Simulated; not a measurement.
# How the atoms of HfSi vibrate

HfSi (space group P6₃/mmc, No. 194). Drawn are two of the zone-centre modes. The arrows give direction and relative size of each atom's displacement. Modes computed with PBEsol by linear response (a plane-wave cutoff of 420 eV and 10 × 10 × 8 k-points), at the computed lattice constants.

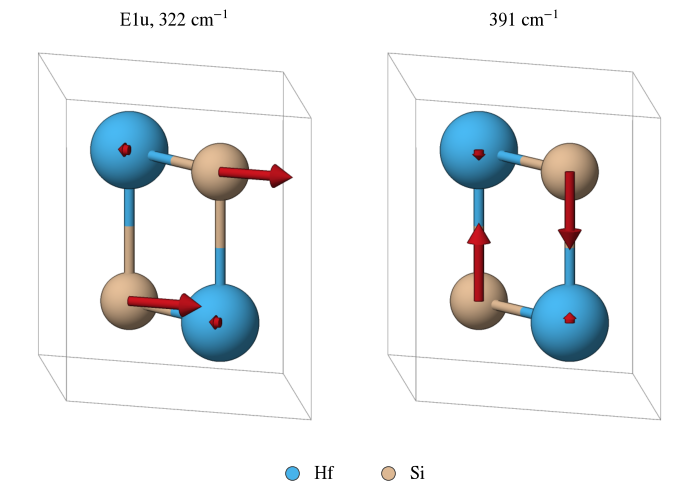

- The E1u mode at 322 cm⁻¹ is twofold, so the motion can also point elsewhere; in it Si has 86 % of the kinetic energy.
- The mode at 391 cm⁻¹: Si has 90 % of the kinetic energy.

This is a hypothetical crystal: its structure was drawn up for calculations, not measured.

Measured cost: 76 s on 4 threads of Arm Neoverse V1, shared host (DFPT phonons, PBEsol, HfSi, 4 atoms, k-mesh 10×10×8, cutoff 420 eV).
